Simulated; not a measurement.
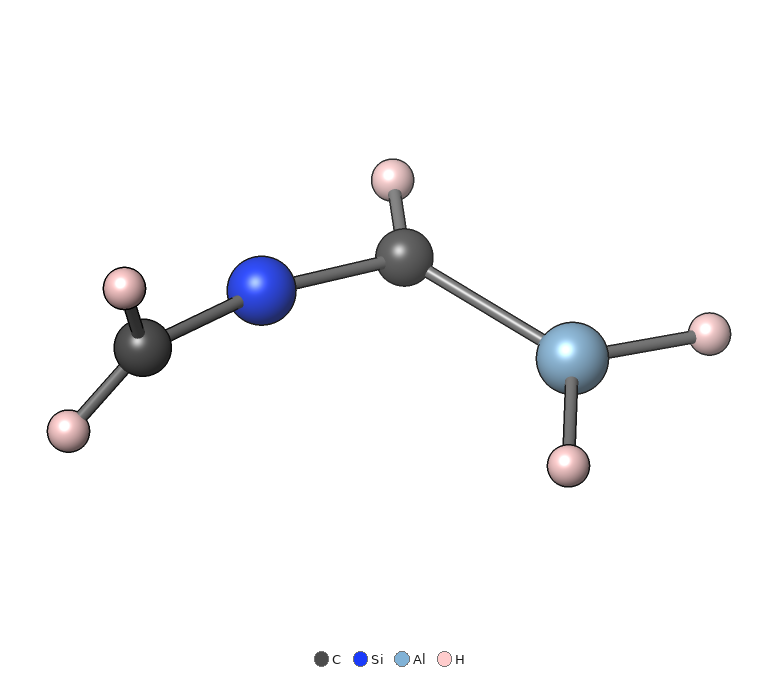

The computed structure is the end point of a PBE-D4/def2-SVP optimisation. No frequency run is at hand to confirm it as a minimum. Method: RKS PBE-D4/def2-SVP.

What does the calculation give?

The species is C2H5AlSi.
- dipole moment: 1.37 D
- dispersion correction: −19.1 kJ/mol

The run behind this (9 atoms in its input) needed 27 s of wall time on 2 threads of Arm Neoverse V1. The host was shared with other jobs. The program was a development build.
